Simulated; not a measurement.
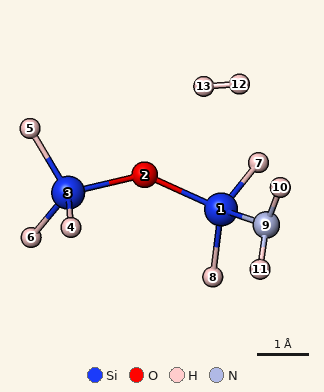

Si2NH9O, before the relaxation. The picture is a ball-and-stick view, seen face on.

The run was meant to prepare an end point of a later path (reaction) calculation, from a guessed geometry; whether the relaxed structure still is that end point isn't judged here.

All numbers below come from RKS B3LYP-D4/6-31G* in the program.

Input
```yaml
crystal:
  periodic: [false, false, false]
  atoms:
    - { symbol: Si, position_ang: [-0.154824, -0.049113, 0.100626] }
    - { symbol: O, position_ang: [-0.333946, -0.243168, 1.752563] }
    - { symbol: Si, position_ang: [-1.480892, -0.23037, 2.937047] }
    - { symbol: H, position_ang: [-2.67066, -1.040488, 2.548073] }
    - { symbol: H, position_ang: [-0.889894, -0.810544, 4.169406] }
    - { symbol: H, position_ang: [-1.944005, 1.154125, 3.229119] }
    - { symbol: H, position_ang: [1.294756, 0.105174, -0.130114] }
    - { symbol: H, position_ang: [-0.900651, 1.16729, -0.322617] }
    - { symbol: "N", position_ang: [-0.788739, -1.316722, -0.874951] }
    - { symbol: H, position_ang: [-0.449258, -2.267905, -0.814] }
    - { symbol: H, position_ang: [-1.758002, -1.287451, -1.164799] }
    - { symbol: H, position_ang: [1.38153, -2.10506, 0.842391] }
    - { symbol: H, position_ang: [1.077485, -1.926567, 1.455857] }
basis:
  gaussian: { orbitals: "6-31G*" }
hamiltonian:
  xc: b3lyp
  dispersion: d4
relax:
  f_tol: 0.03
  max_steps: 50
output:
  orbitals: {}
```

Launched with:
```bash
dft run input.yaml --threads 2 --pin off --max-ram 3072MiB --backend cpu --events-out ev --progress --plain --runs-dir out
```

**Where does the relaxation end?**

The energy falls by 0.210 eV in 18 accepted moves (20 points after the start). Largest force component: 1.2 eV/Å at the start, 0.016 eV/Å at the end. The line search rejected the trial steps at points 9, 15 of the run, counted from 0. The forces were under the threshold at step 8 (counted from 0), but the run went on from there. H12 moves most after the best rigid fit: 1.41 Å. By element the largest moves are H 1.41 Å, N 0.44 Å, Si 0.27 Å, O 0.19 Å. Among the contacts that change: H12–H13 0.708 → 0.743 Å, Si1–O2 1.673 → 1.663 Å. Bond angles that change, for instance: H7–Si1–N9 110.5° → 107.8°. Among other motions, groups turn about O2–Si3 by about 30°.

Final geometry:

```xyz
13

Si   -0.2707    0.1423   -0.0520
O    -0.3503   -0.2073    1.5714
Si   -1.3870   -0.2848    2.8541
H    -2.2487   -1.4973    2.7715
H    -0.5940   -0.3418    4.1082
H    -2.2737    0.9127    2.8948
H     1.1720    0.2175   -0.3719
H    -0.9834    1.4244   -0.2869
N    -0.9848   -1.0078   -1.1127
H    -0.5679   -1.9209   -1.2471
H    -1.9881   -1.0412   -1.2455
H     1.6185   -2.9424    1.9482
H     1.2409   -2.3042    1.8965
```

The end point in the same view:

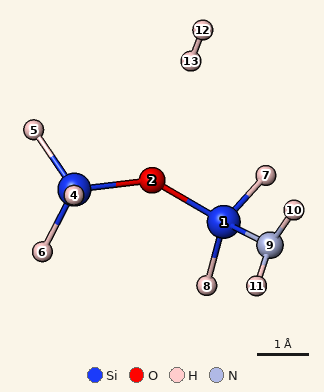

Limits of the set-up: the start holds two separate molecules, 2.2 Å apart at their closest, whose relative position is a soft coordinate.

Time and hardware: the B3LYP-D4/6-31G* relaxation behind this (13 atoms in its input) took 41 s of wall time on 2 threads of Arm Neoverse V2, with a peak memory of 0.18 GiB. The host was shared with other jobs. The program was a development build.
